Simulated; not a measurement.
Geometry relaxation of BF₃

- system: BF₃, SMILES FB(F)F
- method: BLYP/cc-pVTZ, RKS

The geometry comes from this level: PBE0-D4/def2-TZVP. Figures and captions count atoms from 1; the log counts them from 0 in places.

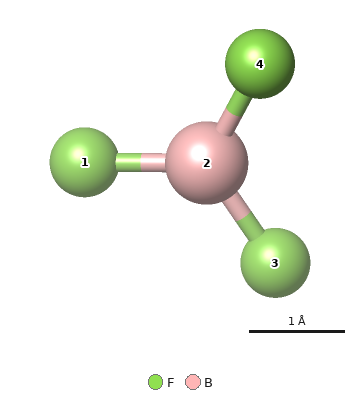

The starting structure (ball-and-stick view, seen at a tilt; atoms are numbered from 1 in the order of the input).

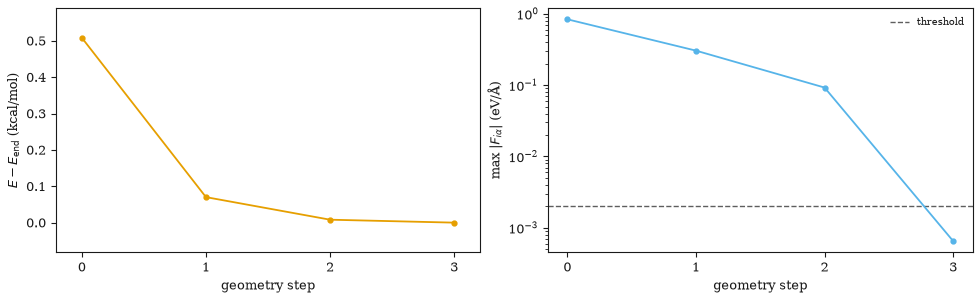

Progress of the relaxation, step by step (the first geometry is step 0 here and step 1 in the log).

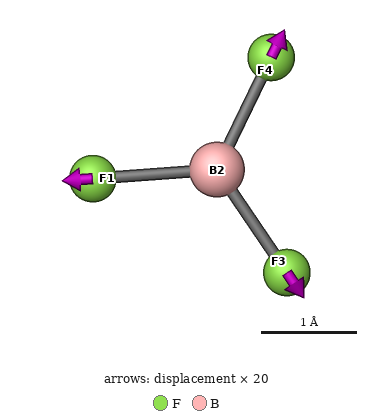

The starting structure with the displacements as pink arrows, magnified 20 times (ball-and-stick view, seen on its broad side). The two geometries are laid on each other by the best rigid fit. The largest moves after the best rigid fit, 0.017 Å, are those of F1, F3 and F4. B stays in place. Among the contacts that change: B2–F3 1.311 → 1.328 Å. The energy falls by 0.51 kcal/mol in 3 geometry steps. Largest force component: 0.84 eV/Å at the start, 0.00065 eV/Å at the end. (Atoms are counted from 1 in the order of the input.)

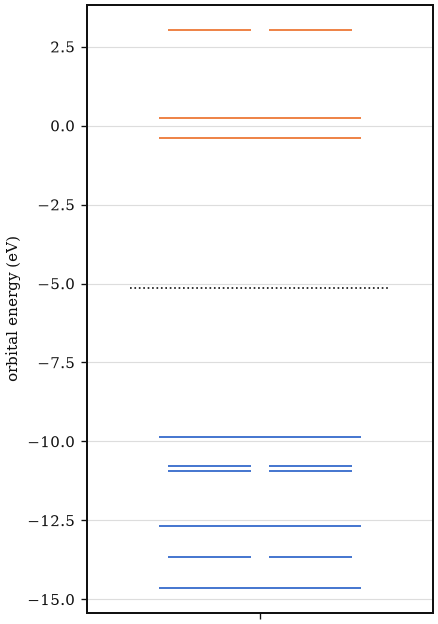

Orbital energies near the frontier; the dotted line parts filled from empty levels, and levels within 0.02 eV of each other stand side by side. Highest filled −9.87 eV, lowest empty −0.40 eV, 9.47 eV apart.

The input and output of the run follow.

**The input**
```yaml
crystal:
  periodic: [false, false, false]
  atoms:
    - {symbol: F, position_ang: [0.543870, 0.210740, 1.174280]}
    - {symbol: B, position_ang: [0.000020, -0.000000, 0.000010]}
    - {symbol: F, position_ang: [-0.265170, -1.223510, -0.389620]}
    - {symbol: F, position_ang: [-0.278730, 1.012770, -0.784660]}
basis:
  gaussian:
    orbitals: cc-pVTZ
hamiltonian:
  xc: {name: BLYP}
relax:
  f_tol: 0.002
output: {orbitals: {seedname: orbitals}}
```

Launch command:
```bash
dft run input.yaml --threads 1 --pin off --max-ram 3480MiB --events-out events.jsonl --progress --plain --runs-dir runs
```

**Output**
```
The last accepted step is kept in runs//last_step.txt (removed where the run ends without a failure and the disk answers)
Functional definition: BLYP
  name "BLYP"
  parameter beta = 0.0042
  parameter a = 0.04918
  parameter b = 0.132
  parameter c = 0.2533
  parameter d = 0.349
  exchange = b88_x(beta = beta)
  correlation = lyp_c(a = a, b = b, c = c, d = d)
650 factors; their error is unknown
mean field evaluation 1: about -8831.0829 eV, gradient 5.4e1 eV
mean field evaluation 2: about -8823.3587 eV, gradient 9.5e1 eV
mean field evaluation 4: about -8834.5419 eV, gradient 6.7e-1 eV
mean field evaluation 8: about -8834.5124 eV, gradient 1.6e-1 eV
mean field -8834.51238339 eV, -324.6623418421 hartree, gradient 3.2e-5 eV, S^2 0.000000; 0 other end points of the search recorded, 0 dependent functions left out
the calculation of the forces begins
reference -8834.51262050 eV, -324.6623505556 hartree; 16, 16 occupied and 104, 104 virtual orbitals, 650 factors
relax step   1: F+E_penalty+E_count = -8834.51238339 eV  Δ(F+E_penalty+E_count) = +0.000e0 eV  max|allowed force component| = 8.378e-1 eV/Å  Δτ_max = 0.0000 Å  (23 SCF iters, accepted)
these checks for a lower state are left out or cut short: starts, cluster_reference, orbital_swaps, neighbouring_geometries, increment
650 factors; their error is unknown
mean field evaluation 16: about -8834.5598 eV, gradient 1.1e0 eV
mean field -8834.53138067 eV, -324.6630399792 hartree, gradient 2.4e-5 eV, S^2 0.000000; 0 other end points of the search recorded, 0 dependent functions left out
the calculation of the forces begins
reference -8834.53161820 eV, -324.6630487082 hartree; 16, 16 occupied and 104, 104 virtual orbitals, 650 factors
relax step   2: F+E_penalty+E_count = -8834.53138067 eV  Δ(F+E_penalty+E_count) = -1.900e-2 eV  max|allowed force component| = 3.045e-1 eV/Å  Δτ_max = 0.0104 Å  (25 SCF iters, accepted)
these checks for a lower state are left out or cut short: starts, cluster_reference, orbital_swaps, neighbouring_geometries, increment
650 factors; their error is unknown
mean field -8834.53407205 eV, -324.6631388857 hartree, gradient 2.6e-5 eV, S^2 0.000000; 0 other end points of the search recorded, 0 dependent functions left out
the calculation of the forces begins
reference -8834.53430984 eV, -324.6631476241 hartree; 16, 16 occupied and 104, 104 virtual orbitals, 650 factors
relax step   3: F+E_penalty+E_count = -8834.53407205 eV  Δ(F+E_penalty+E_count) = -2.691e-3 eV  max|allowed force component| = 9.243e-2 eV/Å  Δτ_max = 0.0063 Å  (26 SCF iters, accepted)
these checks for a lower state are left out or cut short: starts, cluster_reference, orbital_swaps, neighbouring_geometries, increment
650 factors; their error is unknown
mean field evaluation 32: about -8834.5344 eV, gradient 1.6e-1 eV
mean field -8834.53442340 eV, -324.6631517976 hartree, gradient 2.6e-5 eV, S^2 0.000000; 0 other end points of the search recorded, 0 dependent functions left out
the calculation of the forces begins
reference -8834.53466120 eV, -324.6631605364 hartree; 16, 16 occupied and 104, 104 virtual orbitals, 650 factors
relax step   4: F+E_penalty+E_count = -8834.53442340 eV  Δ(F+E_penalty+E_count) = -3.513e-4 eV  max|allowed force component| = 6.496e-4 eV/Å  Δτ_max = 0.0051 Å  (27 SCF iters, accepted)
650 factors; their error is unknown
mean field -8834.53442340 eV, -324.6631517976 hartree, gradient 4.1e-5 eV, S^2 0.000000; 1 other end points of the search recorded, 0 dependent functions left out
the calculation of the forces begins
reference -8834.53466120 eV, -324.6631605364 hartree; 16, 16 occupied and 104, 104 virtual orbitals, 650 factors
Total energy: -8834.53466120 eV, -324.6631605364 hartree
Atom 0 at     0.550771     0.213414     1.189193 Å, force     0.000125    -0.000050    -0.000248 eV/Å
Atom 1 at     0.000029    -0.000002    -0.000008 Å, force    -0.000650     0.000036     0.000156 eV/Å
Atom 2 at    -0.268538    -1.239062    -0.394555 Å, force     0.000262     0.000152     0.000022 eV/Å
Atom 3 at    -0.282272     1.025650    -0.794621 Å, force     0.000262    -0.000139     0.000070 eV/Å
Dipole moment:     0.000036    -0.000003    -0.000013 e Å
```

**Trajectory as extended XYZ (Å, eV, eV/Å), 4 frames, from step=1 to step=4**
```
4
Properties=species:S:1:pos:R:3:forces:R:3 step=1 energy=-8834.51238
F     0.5439    0.2107    1.1743    0.3725   0.1443   0.8041
B     0.0000    0.0000    0.0000   -0.0006  -0.0001  -0.0004
F    -0.2652   -1.2235   -0.3896   -0.1813  -0.8378  -0.2665
F    -0.2787    1.0128   -0.7847   -0.1906   0.6936  -0.5371
4
Properties=species:S:1:pos:R:3:forces:R:3 step=2 energy=-8834.53138
F     0.5483    0.2124    1.1836    0.1341   0.0525   0.2929
B    -0.0002    0.0000    0.0001    0.0037  -0.0003  -0.0021
F    -0.2672   -1.2332   -0.3927   -0.0672  -0.3045  -0.0962
F    -0.2809    1.0208   -0.7909   -0.0706   0.2523  -0.1946
4
Properties=species:S:1:pos:R:3:forces:R:3 step=3 energy=-8834.53407
F     0.5491    0.2135    1.1897    0.0346  -0.0008  -0.0056
B     0.0047   -0.0003   -0.0021   -0.0924   0.0068   0.0414
F    -0.2701   -1.2388   -0.3938    0.0290  -0.0109  -0.0165
F    -0.2838    1.0256   -0.7938    0.0289   0.0049  -0.0193
4
Properties=species:S:1:pos:R:3:forces:R:3 step=4 energy=-8834.53442
F     0.5508    0.2134    1.1892    0.0001  -0.0001  -0.0002
B     0.0000    0.0000    0.0000   -0.0006   0.0000   0.0002
F    -0.2685   -1.2391   -0.3946    0.0003   0.0002   0.0000
F    -0.2823    1.0256   -0.7946    0.0003  -0.0001   0.0001
```

**Key numbers**

```json
{"quantity": "outcome", "value": "converged"}
{"quantity": "total energy", "value": "−324.663161 hartree"}
{"quantity": "basis functions", "value": "120"}
{"quantity": "largest force", "value": "0.001 eV/Å"}
{"quantity": "SCF solution under orbital rotations", "value": "stable"}
{"quantity": "HOMO", "value": "−9.87 eV"}
{"quantity": "LUMO", "value": "−0.40 eV"}
{"quantity": "dipole moment", "value": "0.00 D"}
{"quantity": "hardware", "value": "1 thread of Arm Neoverse V1, 24 GiB of memory available, shared host"}
{"quantity": "wall time", "value": "8.4 s"}
{"quantity": "peak memory", "value": "0.15 GiB"}
```
